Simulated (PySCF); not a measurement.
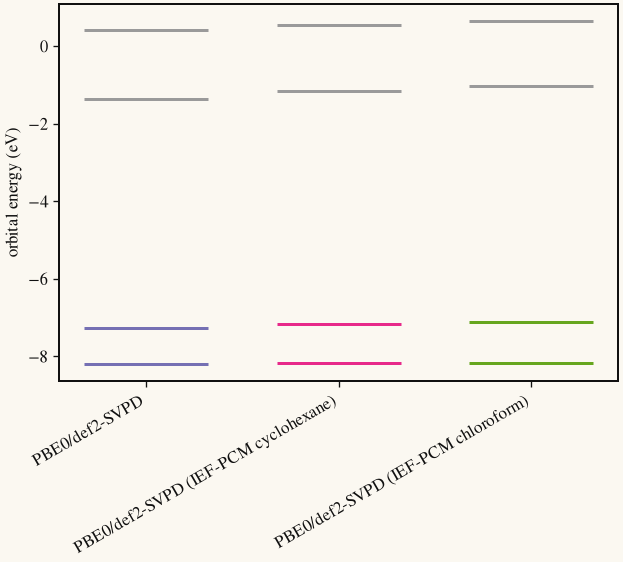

Frontier orbital energies of C₄H₉Al, SMILES [AlH2][CH]1CCC1, singlet at one geometry, PySCF, at a PBE0-D3(BJ)/def2-SVP geometry (no frequency check). Empty levels are grey, levels within 0.1 eV stand side by side; all columns show the same few orbitals around the gap.

Compare the HOMO-LUMO separations.

Answer. The separation grows from 5.91 eV (PBE0/def2-SVPD) to 6.08 eV (PBE0/def2-SVPD (IEF-PCM chloroform)).

| level | HOMO (eV) | LUMO (eV) | separation (eV) |
| --- | --- | --- | --- |
| PBE0/def2-SVPD | −7.27 | −1.36 | 5.91 |
| PBE0/def2-SVPD (IEF-PCM cyclohexane) | −7.17 | −1.17 | 6.00 |
| PBE0/def2-SVPD (IEF-PCM chloroform) | −7.11 | −1.03 | 6.08 |

Limits of at least one run: empty levels above zero depend strongly on the basis; one conformer of a flexible molecule.

Timing: 3 timed runs behind this (TDDFT PBE0/def2-SVPD; inputs of 14 atoms) needed 42 to 50 s of wall time each, on one thread of Intel Xeon at 2.5 GHz. The hosts were shared with other jobs.
